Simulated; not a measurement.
# The potential across Ba/Al(100)

A slab of Ba/Al(100) between vacuum on both sides (PBE, 6 × 6 k-points in the plane). The curve is the electrostatic potential energy of an electron, averaged over planes parallel to the surface; zero is the Fermi level.

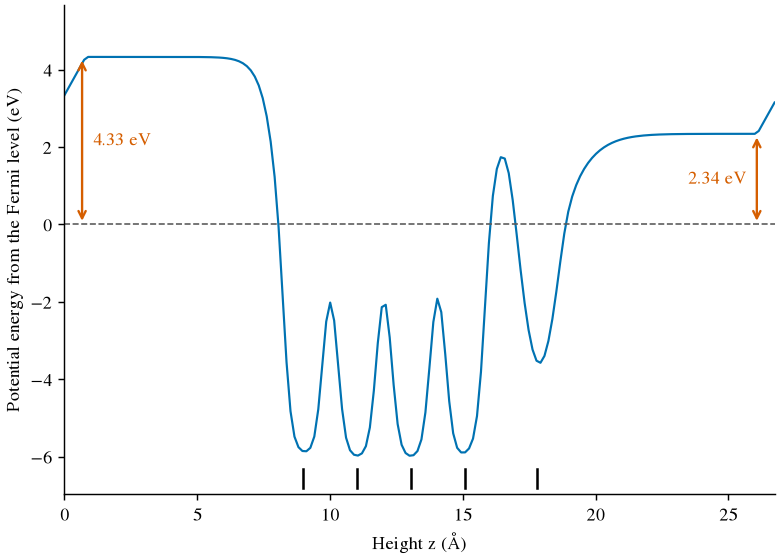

Away from the slab the potential is flat, and its height above the Fermi level is the work function: 2.34 eV on the upper face and 4.33 eV on the lower one. The difference of 1.99 eV is the step that the slab's dipole makes between its two sides. The kink at the cell's edge is the counter-step of the dipole correction. The ticks at the foot mark the five atomic layers, the adsorbate among them, 8.8 Å from the first to the last. There is one Ba atom to 32.8 Å² of surface. Ba sits on the upper face alone, in hollows; whether it would rather sit elsewhere isn't told here. The lower face is bare. Near the atoms the curve depends on how their cores are smoothed; only its flat parts count here. With so few layers the work function can still change by about a tenth of an eV as the slab grows.

Values given without a source come from calculations.

Measured cost: 81 s on 2 threads of Intel Xeon Platinum 8259CL at 2.50GHz (Skylake/Cascade Lake), shared host (relaxation of atoms and DOS, PBE, BaAl16, 17 atoms, k-mesh 6×6×1, cutoff 420 eV).
